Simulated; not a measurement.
Ligand exchange: C2H3Br + GeH(CH3)3 → C3H6 + GeH(CH3)2Br

Species: C2H3Br (vinyl bromide) `C=CBr`, singlet; GeH(CH3)3, singlet; C3H6 (propene) `C=CC`, singlet; GeH(CH3)2Br, singlet. The partners trade Br for CH3: C–Br and Ge–CH3 bonds give way to C–CH3 and Ge–Br.

Shapes, held fixed at every level: PBE0-D4/def2-TZVP. Programs: an electronic-structure code. Electronic energies: no zero-point or thermal term.

```tsv
level	kind	ΔE (kJ/mol)	less CCSD(T)/def2-TZVPP
HF/def2-TZVPP	Hartree–Fock	-152.5	-28.7
r2SCAN-D4/def2-TZVPP	meta-GGA	-129.6	-5.8
B3LYP-D4/def2-TZVPP	global hybrid	-130.5	-6.7
wB97X-V/def2-TZVPP	range-separated hybrid	-131.1	-7.3
B2PLYP/def2-TZVPP	double hybrid	-129.4	-5.6
MP2/def2-TZVPP	perturbation theory	-124.7	-0.9
CCSD/def2-TZVPP	coupled cluster or CI	-127.3	-3.5
CCSD(T)/def2-TZVPP	coupled cluster or CI	-123.8	0.0
```

The highest level, CCSD(T)/def2-TZVPP, gives ΔE = -123.8 kJ/mol; the levels span -152.5 to -123.8. The column of differences is taken from that level and isn't an error. No measured value is set beside it here. Relativity is left out for Br, Ge. Outer-core shells of Br, Ge are correlated in most correlated rows, in sets that cover them unevenly.

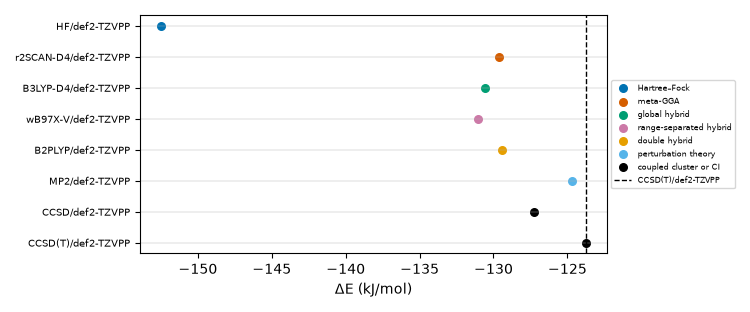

The values of the table, level by level.

Run times: 23 timed runs behind this (inputs of 6 to 14 atoms) took 1.4 s to 2.8 min of wall time each (median 6.5 s), on 2 to 4 threads of various AMD EPYC, Arm Neoverse and Intel Xeon processors (where recorded), plus one NVIDIA H100 GPU for one of the runs. Some hosts and some GPUs were shared, so the times are rough. The program was a development build.
